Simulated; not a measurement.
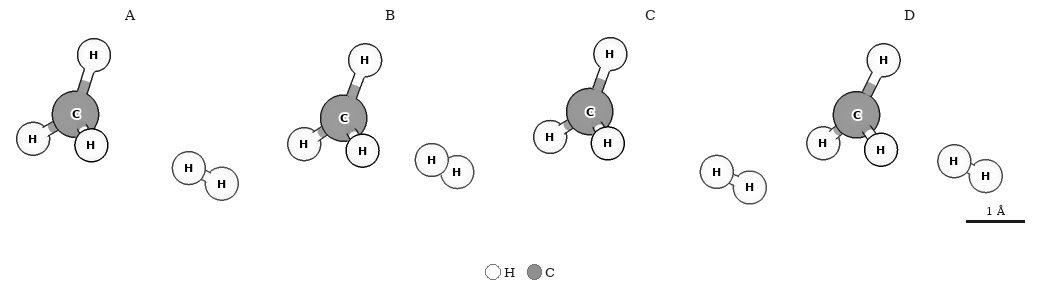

4 geometries from one relaxation of CH$_{5}$ (multiplicity 2) (started from a transition state, displaced along its imaginary mode), in shuffled order. A ball-and-stick model, seen from a free direction.

Level of theory: UKS PBE0-D4/def2-TZVP. Settings: force threshold 0.005 eV/Å; at most 200 steps.

### Put them in the order of the run, from the start to the converged end.

B, D, A, C. They are steps 0, 1, 3, 12, at +22.1 kcal/mol, +2.80 kcal/mol, +0.41 kcal/mol relative to the last. The energy falls by 22.1 kcal/mol in 10 accepted moves (12 points after the start). Largest force component: 8.4 eV/Å at the start, 0.0022 eV/Å at the end. The line search rejected the trial steps at points 8, 10 of the run, counted from 0. The forces were under the threshold at step 6 (counted from 0), but the run went on from there. The atom that moves furthest after the best rigid fit is an H atom (0.74 Å). Largest moves by element: H 0.74 Å, C 0.32 Å. Some distances before and after: H–H 0.578 → 0.748 Å, C–H 1.094 → 1.080 Å.

Run time: the PBE0-D4/def2-TZVP run behind this (6 atoms in its input) took 9 s (wall time) on 2 threads of Arm Neoverse V1. The command was `dft run in.yaml --threads 2 --pin off --events-out ev --progress --plain --max-ram 4352MiB`. The host was shared, and the program was a development build.
